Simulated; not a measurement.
# The potential across MgTe (0001), 8 units

A slab of MgTe (0001), 8 units between vacuum on both sides (LDA, 12 × 12 k-points in the plane). The curve is the electrostatic potential energy of an electron, averaged over planes parallel to the surface; zero is the Fermi level.

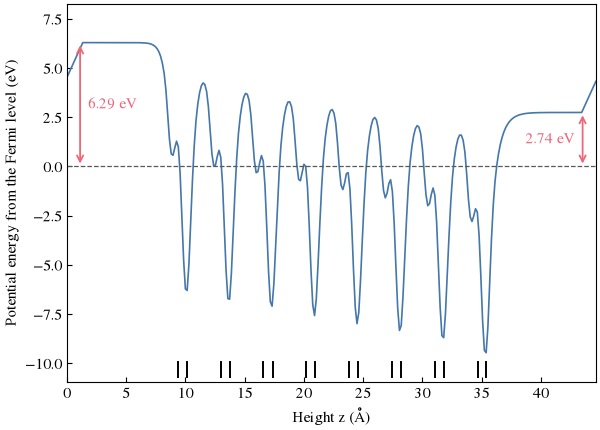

Away from the slab the potential is flat, and its height above the Fermi level is the work function: 2.74 eV on the upper face and 6.29 eV on the lower one. The difference of 3.55 eV is the step that the slab's dipole makes between its two sides. The kink at the cell's edge is the counter-step of the dipole correction. The ticks at the foot mark the 16 atomic layers, 25.9 Å from the first to the last. Near the atoms the curve depends on how their cores are smoothed; only its flat parts count here.

Unless a measurement is named, the values are calculated.

Run time: 1.9 min on 4 threads of Arm Neoverse V2, shared host (SCF and DOS, LDA, MgTe, 16 atoms, k-mesh 12×12×1, cutoff 420 eV).
